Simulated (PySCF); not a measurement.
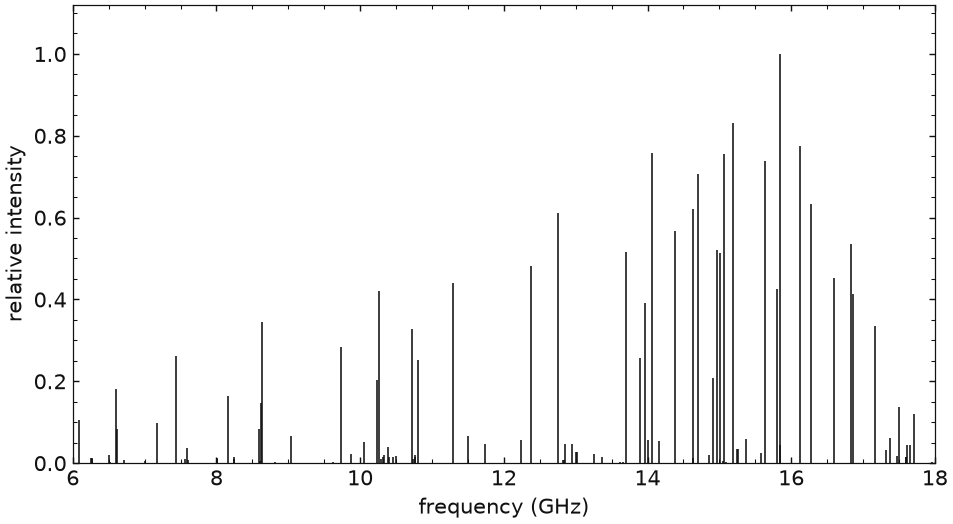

Simulated rotational absorption lines between 6 and 18 GHz at 5 K: rigid rotor with the equilibrium constants and dipole of one optimised conformer (PBE0-D3(BJ)/def2-SVP, PySCF 2.14.0), commonest isotopes; no centrifugal distortion, hyperfine structure, internal rotation or nuclear-spin weights; lines within 1 MHz of each other are summed.

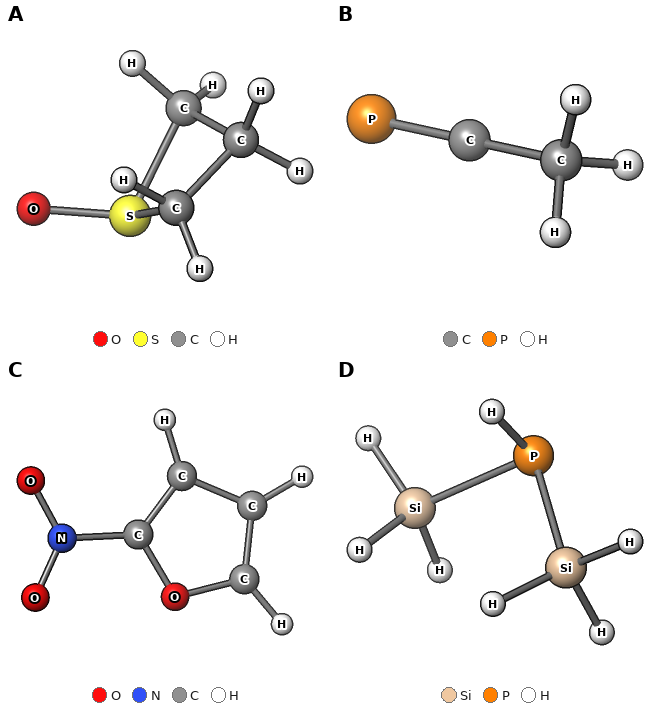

> Which molecule gives this spectrum? The candidates are drawn in the second picture.

Structure D, Si₂PH₇ ((SiH3)2PH), SMILES [SiH3]P[SiH3]. Rotational constants A, B, C = 8.167, 2.558, 2.074 GHz, |μa|, |μb|, |μc| = 0.00, 0.53, 0.65 D.

Note: coarse grid, loose stop and no frequency check, small forces are noise and the end may be a saddle.

Cost: 4 timed runs behind this (PBE0-D3(BJ)/def2-SVP geometry optimisation; inputs of 6 to 11 atoms) needed 4 to 55 s of wall time each, on one thread of Arm Neoverse V1 or Arm Neoverse V2. The hosts were shared with other jobs, which can slow a run.
